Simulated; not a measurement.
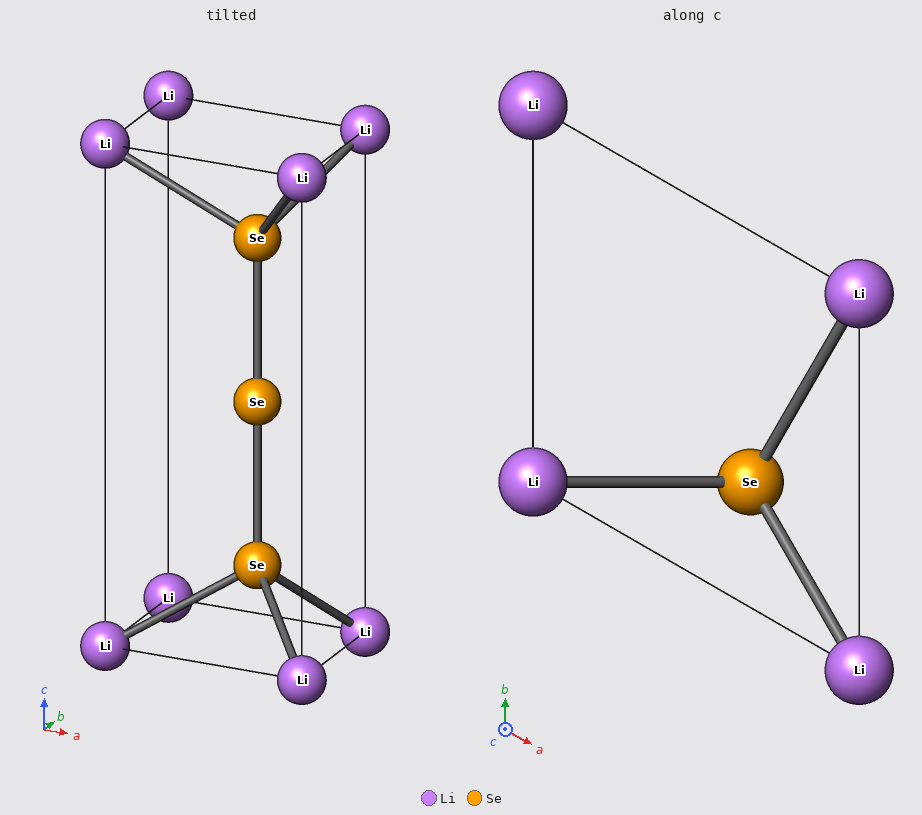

The crystal in a ball-and-stick representation, seen slightly off an axis and along the c axis. The parallelepiped is the conventional unit cell. Cell: a = 3.96 Å, b = 3.96 Å, c = 7.47 Å, α = 90.00°, β = 90.00°, γ = 120.00°.

The structure was taken from a random cell made by a generator, so it need not be a real form of the compound. Earlier steps of the study, as a rule a relaxation of our own, may have changed the cell and positions, so they can lie some per cent off the listed ones. The program was used for an electronic-structure calculation on it.

Question: What structure is drawn here?

Answer: Chemical formula LiSe$_{3}$. It is primitive hexagonal, space group P-6m2 (No. 187). Cell content 1 Li, 3 Se; Z = 1. Around each Li lie six Se at about 2.6 Å. Se takes two kinds of site: 2i with three Li and two Se (about 2.6 Å to Li, 2.4 to 2.6 Å to Se); 1f with two Se in a linear arrangement at about 2.4 Å. With all bonds counted the structure is a three-dimensional framework. Leaving out the bonds to Li, what remains is Se chains along [001].

All computed values are from DFT PBE, scalar-relativistic, plane waves, PAW. Settings: a cutoff energy of 420 eV, a 12×12×6 k-point grid, Gaussian smearing of 0.1 eV, no spin polarisation.

Question: Is it conducting or gapped at this level?

Answer: A metal: bands cross the Fermi level.

Question: Predict the Bader charges.

Answer: Li +0.86 e; Se -0.43 to -0.01 e.

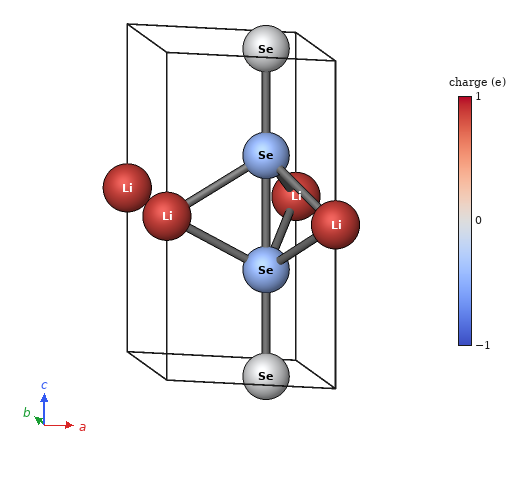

The atoms coloured by those charges. The run's cell of 4 atoms is drawn, so axes and origin can differ from the first picture.

Question: Is the structure in equilibrium?

Answer: Yes. All forces vanish to within 0.01 eV/Å. The pressure is 0.0 GPa, close to zero.

Time and hardware: the PBE single point behind this (4 atoms in its input) took 79 s on one thread of AMD EPYC 7B13 (Zen 3), with a peak memory of 0.63 GiB. Launch command: `dft run input.yaml --threads 1 --pin off --max-ram 2560MiB --backend cpu --events-out ev --progress --plain --runs-dir out`. The host was shared, so the time is rough. The program was a development build.
